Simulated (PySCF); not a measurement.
**What a change does: NMR shielding calculation on C2H7FOSi2**

System: C2H7FOSi2.
Method of the first run: GIAO PBE0/pcSseg-1 NMR shielding, non-relativistic, gas phase (PySCF 2.14.0).

The geometry comes from this level: GFN2-xTB, MD frame at 250 fs, 200 K. Text and figures count atoms from 1; the logs count them from 0 in places.

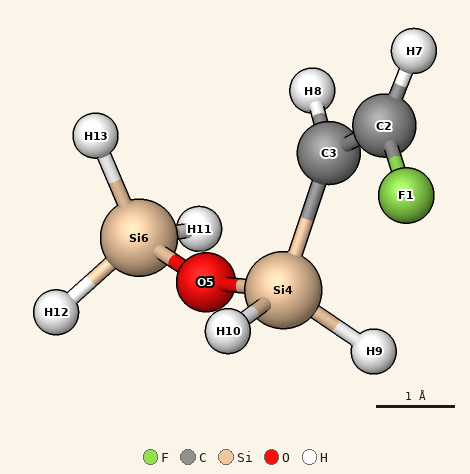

Fig. 1: The input geometry (ball-and-stick view, seen at a tilt; atoms are numbered from 1 in the order of the input).

**Input file, the first run**
```
{"job": {"kind": "nmr", "xc": "PBE0", "basis": "pcSseg-1", "pop": false}, "charge": 0, "multiplicity": 1}
F      2.967100    -0.094700     0.930800
C      2.408500    -0.290400    -0.334500
C      1.132000    -0.293000    -0.490900
Si    -0.097800    -0.211200     0.946700
O     -1.541800    -0.058100     0.239200
Si    -2.684800     0.083300    -0.862900
H      3.147800    -0.358600    -1.089700
H      0.776000    -0.411100    -1.550900
H      0.004500    -1.465000     1.669300
H      0.160200     0.943300     1.818500
H     -3.034000    -1.152800    -1.328900
H     -3.739600     0.772000    -0.147200
H     -2.160400     0.971400    -1.953900
```

The first line tells a small driver script what to run in PySCF; the rest is the geometry in Å.

Launched with:
```bash
OMP_NUM_THREADS=1 python <driver script> task.json out
```

Hardware: 1 CPU thread, shared host.

**Output (the first run)**
```
coarse grid: 11936 points
cycle   1  E = -833.7556417376  dE =  6.355e-01  |g| = 8.673e-01  |ddm| = 3.266e+00
cycle   2  E = -833.5571544800  dE =  1.985e-01  |g| = 1.348e+00  |ddm| = 1.714e+00
cycle   3  E = -833.8841169313  dE = -3.270e-01  |g| = 1.103e-01  |ddm| = 1.236e+00
cycle   4  E = -833.8864781896  dE = -2.361e-03  |g| = 4.279e-02  |ddm| = 1.391e-01
cycle   5  E = -833.8868114335  dE = -3.332e-04  |g| = 1.093e-02  |ddm| = 3.646e-02
cycle   6  E = -833.8868276499  dE = -1.622e-05  |g| = 3.780e-03  |ddm| = 9.050e-03
cycle   7  E = -833.8868304666  dE = -2.817e-06  |g| = 4.342e-04  |ddm| = 2.806e-03
final grid: 106688 points
cycle   8  E = -833.9384653309  dE = -1.533e-05  |g| = 9.099e-03  |ddm| = 1.566e-02
cycle   9  E = -833.9384460092  dE =  1.932e-05  |g| = 1.401e-02  |ddm| = 1.595e-02
cycle  10  E = -833.9384805632  dE = -3.455e-05  |g| = 8.023e-04  |ddm| = 9.843e-03
cycle  11  E = -833.9384806887  dE = -1.255e-07  |g| = 1.820e-04  |ddm| = 8.053e-04
cycle  12  E = -833.9384806956  dE = -6.833e-09  |g| = 6.480e-05  |ddm| = 1.987e-04
cycle  13  E = -833.9384806965  dE = -9.024e-10  |g| = 2.736e-05  |ddm| = 7.368e-05
converged SCF energy = -833.9384806965

GIAO shielding tensors (ppm)
atom      isotropic    diamagn.    paramagn.     s11        s22        s33       span
  0 F      255.622     475.171    -219.549    119.825    314.898    332.142    212.318
  1 C       19.645     248.574    -228.929    -90.321     69.366     79.891    170.212
  2 C       75.114     263.754    -188.640    -35.081    113.983    146.441    181.522
  3 Si     389.570     879.911    -490.341    354.070    367.147    447.494     93.424
  4 O      337.670     397.736     -60.066    257.304    369.815    385.891    128.587
  5 Si     394.091     880.372    -486.281    351.842    365.254    465.177    113.335
  6 H       25.057      29.116      -4.059     22.336     24.115     28.720      6.384
  7 H       25.995      32.395      -6.401     24.697     24.982     28.305      3.608
  8 H       26.334      29.493      -3.159     22.771     25.564     30.668      7.898
  9 H       26.056      29.579      -3.523     22.323     25.429     30.417      8.094
 10 H       27.755      30.788      -3.033     24.170     25.876     33.219      9.049
 11 H       26.710      28.667      -1.957     23.011     25.086     32.033      9.022
 12 H       26.224      29.573      -3.349     22.916     25.184     30.572      7.656
```

The input of the second run differs as follows (lines with − go, lines with + come):
```diff
-F      2.967100    -0.094700     0.930800
-C      2.408500    -0.290400    -0.334500
-C      1.132000    -0.293000    -0.490900
-Si    -0.097800    -0.211200     0.946700
-O     -1.541800    -0.058100     0.239200
-Si    -2.684800     0.083300    -0.862900
-H      3.147800    -0.358600    -1.089700
-H      0.776000    -0.411100    -1.550900
-H      0.004500    -1.465000     1.669300
-H      0.160200     0.943300     1.818500
-H     -3.034000    -1.152800    -1.328900
-H     -3.739600     0.772000    -0.147200
-H     -2.160400     0.971400    -1.953900
+F      2.927900    -0.391100     1.103300
+C      2.282400    -0.266300    -0.048400
+C      0.956600    -0.277600    -0.069300
+Si    -0.319300    -0.539300     1.282900
+O     -1.821500    -0.249300     0.703000
+Si    -2.839700     0.162800    -0.519800
+H      2.922900    -0.077200    -0.877900
+H      0.533500    -0.080200    -1.072200
+H     -0.370200    -1.831900     1.938900
+H     -0.166600     0.563000     2.248400
+H     -3.083300    -1.140900    -1.081000
+H     -3.905600     0.767000     0.157300
+H     -1.975300     1.016200    -1.389800
```

Predict how the results change.

With the same method and basis, the second run lies 1.5 kcal/mol higher. The HOMO goes from −7.97 to −7.63 eV. The LUMO goes from −0.17 to −0.41 eV. The dipole moment goes from 1.94 to 2.40 D. Of all shieldings, the largest change is that of Si6, by −9.6 ppm. The number of SCF iterations is the same.

**Output (the second run)**
```
coarse grid: 11936 points
cycle   1  E = -833.7450015669  dE =  6.276e-01  |g| = 8.864e-01  |ddm| = 3.259e+00
cycle   2  E = -833.4937482136  dE =  2.513e-01  |g| = 1.442e+00  |ddm| = 1.999e+00
cycle   3  E = -833.8828664277  dE = -3.891e-01  |g| = 1.236e-01  |ddm| = 1.500e+00
cycle   4  E = -833.8855195861  dE = -2.653e-03  |g| = 5.432e-02  |ddm| = 1.520e-01
cycle   5  E = -833.8859760494  dE = -4.565e-04  |g| = 1.304e-02  |ddm| = 4.058e-02
cycle   6  E = -833.8860032541  dE = -2.720e-05  |g| = 3.652e-03  |ddm| = 1.096e-02
cycle   7  E = -833.8860061244  dE = -2.870e-06  |g| = 7.018e-04  |ddm| = 3.158e-03
final grid: 106688 points
cycle   8  E = -833.9360561400  dE = -1.686e-05  |g| = 8.078e-03  |ddm| = 1.753e-02
cycle   9  E = -833.9360414425  dE =  1.470e-05  |g| = 1.215e-02  |ddm| = 1.484e-02
cycle  10  E = -833.9360685600  dE = -2.712e-05  |g| = 9.265e-04  |ddm| = 9.290e-03
cycle  11  E = -833.9360687326  dE = -1.726e-07  |g| = 1.656e-04  |ddm| = 8.725e-04
cycle  12  E = -833.9360687378  dE = -5.185e-09  |g| = 7.222e-05  |ddm| = 1.635e-04
cycle  13  E = -833.9360687386  dE = -8.117e-10  |g| = 1.907e-05  |ddm| = 5.406e-05
converged SCF energy = -833.9360687386

GIAO shielding tensors (ppm)
atom      isotropic    diamagn.    paramagn.     s11        s22        s33       span
  0 F      257.803     472.487    -214.684    132.944    258.695    381.769    248.825
  1 C       18.405     249.749    -231.344    -98.137     72.527     80.827    178.964
  2 C       78.235     264.791    -186.557    -30.376    109.375    155.705    186.081
  3 Si     385.878     879.591    -493.714    347.312    364.058    446.263     98.951
  4 O      339.186     401.026     -61.841    240.695    361.977    414.885    174.191
  5 Si     384.509     880.592    -496.082    346.509    367.541    439.477     92.968
  6 H       24.699      29.917      -5.219     22.154     23.560     28.382      6.228
  7 H       26.469      34.793      -8.324     24.764     25.273     29.371      4.607
  8 H       26.193      28.894      -2.701     22.409     25.264     30.906      8.498
  9 H       25.909      29.594      -3.685     22.022     25.393     30.313      8.291
 10 H       26.478      29.936      -3.459     22.742     25.028     31.663      8.921
 11 H       27.040      29.683      -2.643     23.255     25.420     32.445      9.190
 12 H       25.937      30.689      -4.752     22.219     25.519     30.072      7.853
```

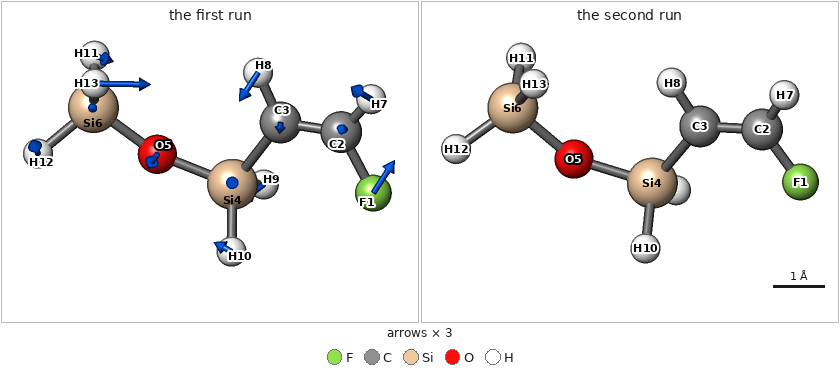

Fig. 2: The two input geometries at one scale (ball-and-stick view, seen at a tilt). The blue arrows on the first give the shifts of the atoms after the best rigid fit, magnified 3 times. The atom that moves furthest after the best rigid fit is H13 (0.38 Å). Largest moves by element: H 0.38 Å, F 0.27 Å, O 0.17 Å, Si 0.11 Å, C 0.09 Å. Among the contacts that change: Si6–H11 1.366 → 1.440 Å, F1–C2 1.397 → 1.326 Å, O5–Si6 1.594 → 1.644 Å, Si6–H12 1.449 → 1.400 Å.

**The two runs side by side**

```csv
quantity,the first run,the second run
outcome,converged,converged
total energy (hartree),−833.938481,−833.936069
HOMO (eV),−7.97,−7.63
LUMO (eV),−0.17,−0.41
dipole moment (D),1.94,2.40
shielding of F1 (ppm),255.6,257.8
shielding of C2 (ppm),19.6,18.4
shielding of C3 (ppm),75.1,78.2
shielding of Si4 (ppm),389.6,385.9
shielding of O5 (ppm),337.7,339.2
shielding of Si6 (ppm),394.1,384.5
shielding of H11 (ppm),27.8,26.5
SCF iterations,13,13
basis functions,151,151
wall time (shared host),49 s,42 s
```

Hardware for the timed runs behind this: one thread of Intel Xeon at 2.5 GHz. The machines were shared with other jobs.
